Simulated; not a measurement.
## YPd$_{3}$: single-point calculation

- system: YPd$_{3}$ (4 atoms in the cell)
- method: DFT, r2SCAN, plane waves, PAW, no spin polarisation

The structure was built on a prototype by a generator; it need not be a known phase.

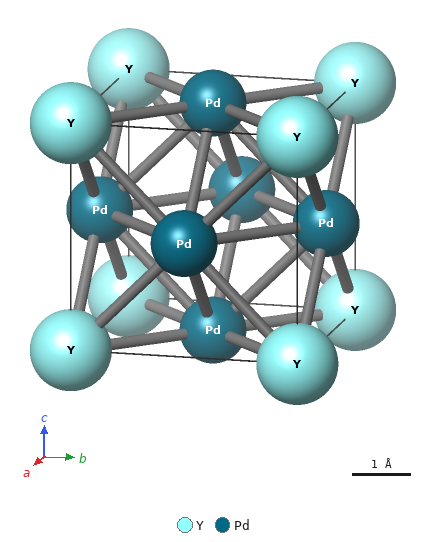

**Figure 1.** The structure (ball-and-stick view of the cell of the calculation, seen slightly off an axis). An atom can appear more than once, as a periodic image.

### Input file
```yaml
crystal:
  lattice:
    - [4.0680039795, 0.0, 0.0]
    - [0.0, 4.0680039795, 0.0]
    - [0.0, 0.0, 4.0680039795]
  atoms:
    - { symbol: "Y", position: [0.0, 0.0, 0.0] }
    - { symbol: Pd, position: [0.0, 0.5, 0.5] }
    - { symbol: Pd, position: [0.5, 0.5, 0.0] }
    - { symbol: Pd, position: [0.5, 0.0, 0.5] }
basis:
  ecutwfc: 500
  ecutrho_ratio: 4
kpoints:
  mp_grid: { grid: [3, 3, 3] }
hamiltonian:
  xc: r2scan
scf:
  occupations: { method: gaussian, width: 0.05 }
output:
  forces: true
  stress: true
  write_density: true
  write_potential: true
  elf: true
  volumetric_format: npy
```

Hardware: 4 threads of Intel Xeon @ 2.90GHz (Ice Lake), 32 GiB of memory available, shared host.

Launched with:
```bash
dft run input.yaml --threads 4 --pin off --max-ram 9216MiB --backend cpu --events-out ev --progress --plain --runs-dir out
```

### Log
```
Engine: dft, x86_64-unknown-linux-gnu
Pseudopotentials: kind: paw
Pseudopotential: Y, paw, valence charge 11, recommended cutoff 500 eV (meta_gga), Y.paw
Pseudopotential: Pd, paw, valence charge 18, recommended cutoff 500 eV (meta_gga), Pd.paw
Functional definition: r2SCAN
  parameter k0 = 0.174
  parameter k1 = 0.065
  parameter a1 = 4.9479
  exchange = r2scan_x(k0 = k0, k1 = k1, a1 = a1)
  correlation = r2scan_c
Crystal: 4 atoms, lattice volume = 67.320 Å³
Basis set: ecut = 500 eV, 1743 PW (Γ), exchange–correlation on 120×120×120 points (64 copies of the dense FFT grid, shifted against one another)
Bands: 39, of which v1, the nominal top of the filled ones, is band 33 counted from 1 (32 counted from 0)
Symmetry: 48 space group operations
Space group: Pm-3m (ITA 221), of the structure as read, at distance tolerance 4.1e-5 Å
k-points: 4 of 27
Non-local potential: Y, projectors of the file, l = 0: 3, l = 1: 2, l = 2: 2, l = 3: 1
Non-local potential: Pd, projectors of the file, l = 0: 2, l = 1: 2, l = 2: 2, l = 3: 1
PAW form: soft (Blöchl's): semilocal exchange-correlation on the pseudo side does not see the compensation charge
PAW frozen core: Y, regenerated for the run's functional (the file was generated under x = pbe(κ = 0.804, μ = 0.2195149727645171), c = pbe(β = 0.06672455060314922))
PAW frozen core: Pd, regenerated for the run's functional (the file was generated under x = pbe(κ = 0.804, μ = 0.2195149727645171), c = pbe(β = 0.06672455060314922))
PAW one-centre angular grid: Y, 590 points (default); XC on 160 Gauss nodes
PAW one-centre angular grid: Pd, 590 points (default); XC on 160 Gauss nodes
Initial density: superposition of atomic densities (neutral atoms: chi_scale 0, normalization atom), corrected by the library's trained network
Initial wavefunctions: pseudopotential atomic-orbital guess
Functional: x = r2scan, c = r2scan; τ floored in thin density (d = 2e-4 eV/Å³)
SCF iter   1: F=—  HF=-24820.320354 eV  |F-HF|=—  |Δ(HF+E_count)|=         —  Δρ=1.98e-2  dr2=3.53e-1  dr2_τ=4.49e-2  ethr=1.77e-3  ⟨swp⟩=5.8  Hψ=575  notcnv=0
preconditioner: auto → Resta (q_TF=auto, 2.712 Å⁻¹)  ε∞=9.4  [insulator: Δε(μ)=0.987 eV  Ē_g=9.757 eV  σ=0.050 eV  W_gap=0.63  n_scr=26 (ndim 8)  ℏωp=28.3 eV  f_vac=0.000  D(μ)=9.88/eV (n_scr^D=170)  ε∞_Penn≈9.4]
SCF iter   2: F=—  HF=-24820.366019 eV  |F-HF|=—  |Δ(HF+E_count)|=   4.57e-2  Δρ=1.30e-2  dr2=5.56e-2  dr2_τ=1.46e-2  ethr=5.43e-4  ⟨swp⟩=2.0  Hψ=248  notcnv=0  defer=6
SCF iter   3: F=—  HF=-24820.362471 eV  |F-HF|=—  |Δ(HF+E_count)|=   3.55e-3  Δρ=4.93e-3  dr2=2.09e-2  dr2_τ=5.49e-4  ethr=8.55e-5  ⟨swp⟩=2.0  Hψ=230  notcnv=0  defer=6
SCF iter   4: F=—  HF=-24820.359332 eV  |F-HF|=—  |Δ(HF+E_count)|=   3.14e-3  Δρ=2.53e-3  dr2=1.64e-3  dr2_τ=2.60e-4  ethr=3.22e-5  ⟨swp⟩=2.0  Hψ=214  notcnv=0  defer=6
SCF iter   5: F=—  HF=-24820.359406 eV  |F-HF|=—  |Δ(HF+E_count)|=   7.40e-5  Δρ=1.04e-3  dr2=3.38e-4  dr2_τ=8.41e-6  ethr=2.52e-6  ⟨swp⟩=2.5  Hψ=212  notcnv=0  defer=6
SCF iter   6: F=—  HF=-24820.359382 eV  |F-HF|=—  |Δ(HF+E_count)|=   2.41e-5  Δρ=1.12e-4  dr2=9.58e-6  dr2_τ=4.77e-7  ethr=5.21e-7  ⟨swp⟩=2.2  Hψ=231  notcnv=0  defer=6
SCF iter   7: F=—  HF=-24820.359412 eV  |F-HF|=—  |Δ(HF+E_count)|=   2.98e-5  Δρ=2.20e-5  dr2=7.31e-7  dr2_τ=8.40e-9  ethr=1.47e-8  ⟨swp⟩=2.0  Hψ=240  notcnv=0  defer=6
SCF iter   8: F=-24820.359412 eV  HF=-24820.359412 eV  |F-HF|=8.66e-10  |Δ(HF+E_count)|=   7.77e-8  Δρ=2.83e-6  dr2=7.92e-9  dr2_τ=3.10e-10  ethr=1.54e-10  ⟨swp⟩=12.5  Hψ=1028  notcnv=0
SCF 1 converged in 8 iterations: F = -24820.359412 eV  dr2 = 7.92e-9
  greatest PAW one-centre occupation: 1.003 electrons in one spin orbital (limit 2), on the Pd atom at site 3 (counted from 0), in its partial waves of l = 0
SCF converged after 8 iterations
Free energy (F): -24820.359412 eV
Harris-Foulkes:  -24820.359412 eV  (|F-HF|=8.66e-10)
Internal energy: -24820.344493 eV  (E = F + TS)
E sigma→0 (E₀):  -24820.351953 eV
Entropy (-TS):   -0.014919 eV (-3.730 meV/atom)
Fermi energy:    17.437070 eV
--- Per-component energies (eV) ---
  E_band       = -612.275033
  E_kinetic    = 1859.964762
  E_local      = -6484.267590  (includes V_loc(G=0)·N_el)
  E_nonlocal   = 700.552032
  E_hartree    = 2634.444102
  E_xc         = -652.948207
  E_vxc        = -926.787952  (∫ρ·V_xc dr)
  E_paw        = -14158.885012  (= ΣΔE_a)
  E_vpaw       = -1095.276150  (= ΣTr[D̂ρ^β])
  E_aug_tail   = 0.000318  (compensation charges beyond the density's cutoff)
  E_vtau       = 64.655368  (kinetic-family band-sum trace: ∫τ·v_τ [+ j·A + Jᵃ·Aᵃ] dr)
  E_ewald      = -8717.694685
  E_core_change = -1.510213  (= ΣΔE_core)
  E_smearing   = -0.014919  (= −TS)
  E_closure    = -0.000000  (closes the sum)
  Σ components = -24820.359412   (vs F -24820.359412, Δ=0.00e0)
--- Forces (eV/Å), atoms counted from 1 ---
  atom   1  Y     -0.00000000     0.00000000    -0.00000000
  atom   2  Pd     0.00000000    -0.00000000     0.00000000
  atom   3  Pd     0.00000000    -0.00000000    -0.00000000
  atom   4  Pd     0.00000000    -0.00000000     0.00000000
  max |Σ_I F_I| component: 8.57e-29 eV/Å
--- Stress (GPa, compression-positive) ---
        3.156091       0.000000      -0.000000
        0.000000       3.156091       0.000000
        0.000000       0.000000       3.156091
  P = ⅓ Tr σ = 3.1561 GPa (31.561 kbar)
--- Band table (eV) ---
  k-point 0: bands = ["-68.8461", "-68.8135", "-68.8135", "-33.8383", "-33.8383", "-33.8383", "-33.7669", "-33.7669", "-33.7669", "-33.5951", "-33.5951", "-33.5951", "-25.7468", "-5.1339", "-5.1339", "-5.1339", "11.1149", "12.4921", "12.4921", "12.8589", "12.9481", "12.9481", "12.9481", "15.0746", "15.0746", "15.0746", "16.3798", "16.3798", "16.9309", "17.4215", "17.4215", "17.4215", "21.3696", "21.3696", "21.3696", "21.4307", "21.4307", "23.7679", "23.7679"]
  k-point 1: bands = ["-68.8392", "-68.8204", "-68.8135", "-33.8171", "-33.8171", "-33.8113", "-33.7750", "-33.7750", "-33.7683", "-33.6271", "-33.6081", "-33.6081", "-25.7377", "-5.2472", "-5.1463", "-5.1463", "12.3957", "13.1083", "13.3061", "13.3617", "13.4176", "13.6958", "13.6958", "14.5544", "15.2957", "15.2957", "15.8220", "15.9311", "15.9311", "16.1506", "16.5096", "17.3093", "17.4230", "20.3756", "20.3756", "20.8347", "22.3452", "23.5571", "25.6434"]
  k-point 2: bands = ["-68.8335", "-68.8216", "-68.8179", "-33.8489", "-33.7980", "-33.7911", "-33.7893", "-33.7774", "-33.7219", "-33.6855", "-33.6250", "-33.5746", "-25.7330", "-5.2394", "-5.2209", "-5.1572", "13.2909", "13.5890", "13.8070", "13.8519", "14.0390", "14.0692", "14.3673", "14.5067", "14.5965", "15.2748", "15.3693", "15.5599", "15.7294", "15.7356", "15.9507", "16.5975", "17.3955", "19.6454", "20.1750", "20.8906", "21.4433", "22.6856", "24.4423"]
  k-point 3: bands = ["-68.8297", "-68.8216", "-68.8216", "-33.8533", "-33.8421", "-33.8421", "-33.7498", "-33.7260", "-33.7260", "-33.7180", "-33.5781", "-33.5781", "-25.7325", "-5.2303", "-5.2030", "-5.2030", "12.9040", "13.3136", "13.3136", "13.4070", "14.3304", "14.3304", "14.6696", "15.0400", "15.2942", "15.2942", "15.4375", "15.4375", "15.9401", "15.9401", "15.9677", "17.1198", "18.3185", "19.7614", "19.7614", "20.5226", "20.5226", "23.2539", "24.1745"]
```

### File rho_z.tsv
```
# z_ang	rho[e/angstrom^3]
# format = dft-planar-average/11
# lattice	4.068003980	0.000000000	0.000000000
# lattice	0.000000000	4.068003980	0.000000000
# lattice	0.000000000	0.000000000	4.068003980
# sites	4
# site	39	0.000000000	0.000000000	0.000000000
# site	46	0.000000000	2.034001990	2.034001990
# site	46	2.034001990	2.034001990	0.000000000
# site	46	2.034001990	0.000000000	2.034001990
0.000000	1.500484e0
0.135600	1.440412e0
0.271200	1.267771e0
0.406800	1.010782e0
0.542401	7.280033e-1
0.678001	4.937972e-1
0.813601	3.517481e-1
0.949201	2.945688e-1
1.084801	3.021118e-1
1.220401	3.792164e-1
1.356001	5.664873e-1
1.491601	8.925046e-1
1.627202	1.306311e0
1.762802	1.698012e0
1.898402	1.968858e0
2.034002	2.064480e0
2.169602	1.968858e0
2.305202	1.698012e0
2.440802	1.306311e0
2.576403	8.925046e-1
2.712003	5.664873e-1
2.847603	3.792164e-1
2.983203	3.021118e-1
3.118803	2.945688e-1
3.254403	3.517481e-1
3.390003	4.937972e-1
3.525603	7.280033e-1
3.661204	1.010782e0
3.796804	1.267771e0
3.932404	1.440412e0
```

### File v_z.tsv
```
# z_ang	v_es[eV]	v_tot[eV]
# format = dft-planar-average/11
# xc	r2scan
# density_cutoff_ev	2000
# datasets	Y=:simpson_from_first_knot:soft:shift=0	Pd=:simpson_from_first_knot:soft:shift=0
# lattice	4.068003980	0.000000000	0.000000000
# lattice	0.000000000	4.068003980	0.000000000
# lattice	0.000000000	0.000000000	4.068003980
# sites	4
# site	39	0.000000000	0.000000000	0.000000000
# site	46	0.000000000	2.034001990	2.034001990
# site	46	2.034001990	2.034001990	0.000000000
# site	46	2.034001990	0.000000000	2.034001990
0.000000	1.450489e0	-1.339029e1
0.135600	1.992763e0	-1.273763e1
0.271200	3.522439e0	-1.083677e1
0.406800	5.796402e0	-7.906968e0
0.542401	8.524756e0	-4.335687e0
0.678001	1.138952e1	-5.708596e-1
0.813601	1.393879e1	2.750775e0
0.949201	1.561445e1	4.904617e0
1.084801	1.604262e1	5.249343e0
1.220401	1.514388e1	3.723607e0
1.356001	1.324579e1	9.651387e-1
1.491601	1.088034e1	-2.391867e0
1.627202	8.424229e0	-5.680431e0
1.762802	6.176491e0	-8.475130e0
1.898402	4.540071e0	-1.042986e1
2.034002	3.934467e0	-1.112250e1
2.169602	4.540071e0	-1.042986e1
2.305202	6.176491e0	-8.475130e0
2.440802	8.424229e0	-5.680431e0
2.576403	1.088034e1	-2.391867e0
2.712003	1.324579e1	9.651387e-1
2.847603	1.514388e1	3.723607e0
2.983203	1.604262e1	5.249343e0
3.118803	1.561445e1	4.904617e0
3.254403	1.393879e1	2.750775e0
3.390003	1.138952e1	-5.708596e-1
3.525603	8.524756e0	-4.335687e0
3.661204	5.796402e0	-7.906968e0
3.796804	3.522439e0	-1.083677e1
3.932404	1.992763e0	-1.273763e1
```

### Summary

```tsv
quantity	value
outcome	converged
space group (tolerance 0.01 Å)	Pm-3m (221)
electrons treated	65
free energy	−24820.3594 eV
Fermi energy	17.437 eV
pressure	3.16 GPa
largest force (length of the vector)	under 0.001 eV/Å
wall time	0.96 s (CPU time 2.7 s)
peak memory	0.48 GiB
```

Settings chosen away from the usual ones: kpoints.mp_grid.grid = [3, 3, 3]. These settings are looser than, or depart from, a standard set-up, so the numbers are not reference values for this system.
